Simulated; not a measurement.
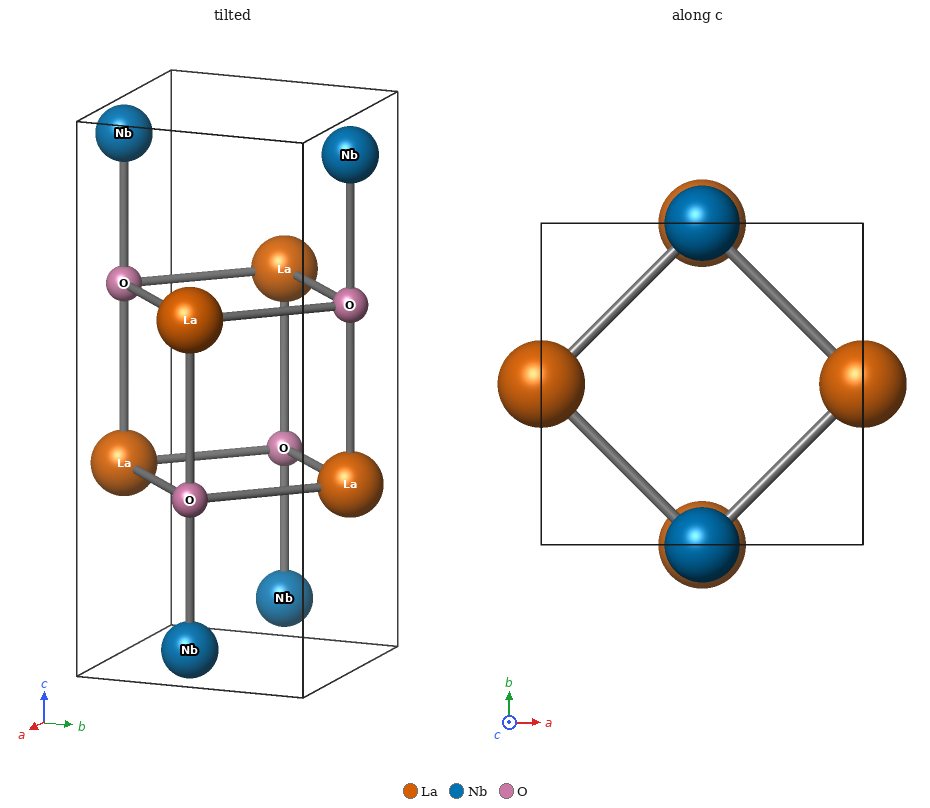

We look at a ball-and-stick model of the crystal slightly off an axis and along the c axis. The parallelepiped is the conventional unit cell. Cell: a = 3.61 Å, b = 3.61 Å, c = 8.39 Å, α = 90.00°, β = 90.00°, γ = 90.00°.

Its origin is a structure type filled with these elements by a generator (whether the compound takes this form wasn't checked). Earlier steps of the study, as a rule a relaxation of our own, may have changed the cell and positions, so they can lie some per cent off the listed ones. A calculation with the program used it as input.

Notes on the structure:

Answer. Composition: LaNbO. The atoms follow space group P4/nmm (No. 129); the Bravais lattice is primitive tetragonal. In the cell are 2 La, 2 Nb, 2 O, which makes 2 formula units. About every La there are five O in a distorted square pyramidal arrangement at about 2.6 to 2.7 Å. The Nb atoms are each bonded to four Nb and one O (about 2.8 Å to Nb, 2.3 Å to O). O bonds to five La and one Nb in a distorted octahedral arrangement (about 2.6 to 2.7 Å to La, 2.3 Å to Nb). The bonds build a three-dimensional framework.

Level of theory and settings: DFT PBE, scalar-relativistic, plane waves, PAW, a basis cut at 420 eV, k-point mesh 10×10×6, Gaussian smearing of 0.1 eV, no spin polarisation.

Is it conducting or gapped at this level?

Answer. A metal: bands cross the Fermi level.

What does a Bader analysis give?

Answer. La +1.43 e; Nb -0.02 e; O -1.40 e.

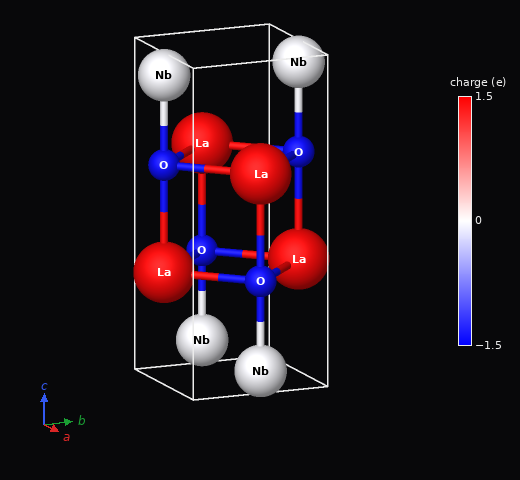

The atoms coloured by those charges. The run's cell of 6 atoms is drawn.

Is this an equilibrium geometry for the method given?

Answer. Yes. All forces vanish to within 0.01 eV/Å. The pressure is 0.0 GPa, close to zero.

Run time: the PBE single point behind this (6 atoms in its input) took 4.3 min (wall time) on one thread of AMD EPYC (Zen 3), with a peak memory of 0.73 GiB. Launch command: `dft run input.yaml --threads 1 --pin off --max-ram 2560MiB --backend cpu --events-out ev --progress --plain --runs-dir out`. The host was shared, and the program was a development build.
